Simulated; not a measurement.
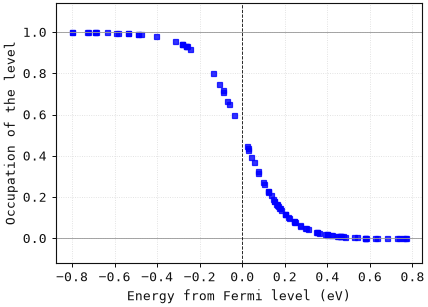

Occupations of the one-electron levels of the k mesh against their energy, from a run on Hg$_{3}$Mo, space group Pm-3m (No. 221), 4 atoms in the cell, with the program.

> Which smearing scheme was used (Fermi-Dirac, Gaussian, Methfessel-Paxton or cold), and about what width?

Fermi-Dirac smearing with a width of 0.1 eV. The occupations stay between 0 and 1 and have long exponential tails; the slope at the Fermi level is 1/(4 × width).

The run behind this (4 atoms in its input) took 71 s of wall time on one thread of Arm Neoverse V1. The host was shared with other jobs. The program was a development build.
